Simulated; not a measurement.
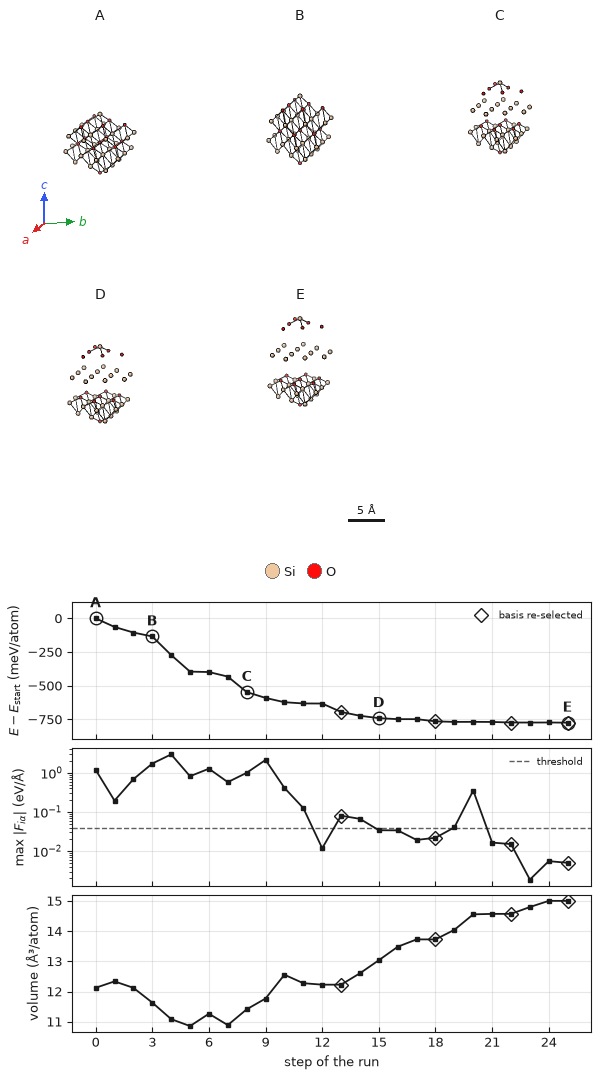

Frames of a relaxation of crystalline Si3O2 (built on the tetradymite_166 type) (coarse preliminary run), marked on the history of the run. The picture is a ball-and-stick view of the atoms within 5.0 Å of the atom that moves most (axes of the conventional cell (3 times the calculation's cell)), seen slightly off an axis. Lengths and directions refer to the drawn axes.

Case: anti-tetradymite type (R-3m, No. 166).

The calculation used DFT PBE, scalar-relativistic, plane waves, PAW. (plane-wave cutoff 420 eV; k-point mesh 6 × 6 × 6; occupations gaussian; smearing width 0.1 eV; no spin polarisation; cell and atoms relaxed; force threshold 0.04 eV/Å; at most 70 steps)

Q: Describe the path.

A: The energy falls by 774 meV per atom in 21 accepted moves (25 points after the start). The largest force component goes from 1.2 to 0.005 eV/Å. Pressure: 5.75 GPa at the start and 0.12 GPa at the end. The SCF was repeated 4 times at an unchanged geometry on a basis and grid sized afresh for the cell, which shifted the energy by 62.5 meV per atom at most. The largest moves relative to the cell, 1.63 Å, are those of O atoms. Largest moves by element: O 1.63 Å, Si 0.56 Å. Cell: a = b 3.114 → 2.743 Å (−11.9 %), c 21.653 → 34.528 Å (+59.5 %). Volume +23.8 %. Among the contacts that change: O–Si 2.306 → 4.240 Å, Si–Si 3.114 → 2.743 Å, O–Si 2.183 → 1.825 Å, Si–Si 2.583 → 2.421 Å. Among the angles between lasting bonds that change: Si–Si–O 168.7° → 160.6°, Si–O–Si 91.0° → 97.5°, O–Si–O 91.0° → 97.5°. The space group stays R-3m (No. 166). From step 0 to 3: Si atoms move most (0.11 Å), volume −4.0 %, energy −134 meV per atom. From step 3 to 8: O atoms move most (0.65 Å), volume −1.9 %, energy −412 meV per atom. From step 8 to 15: O atoms move most (0.36 Å), volume +14.3 %, energy −194 meV per atom. From step 15 to 25: O atoms move most (0.27 Å), volume +15.1 %, energy −33.6 meV per atom.

Time and hardware: the PBE cell relaxation behind this (5 atoms in its input) took 1.8 min of wall time on one thread of Intel Xeon Platinum 8259CL (Skylake/Cascade Lake), with a peak memory of 0.41 GiB. The command was `dft run input.yaml --threads 1 --pin off --max-ram 2560MiB --backend cpu --events-out ev --progress --plain --runs-dir out`. The host was shared, so the time is rough. The program was a development build.
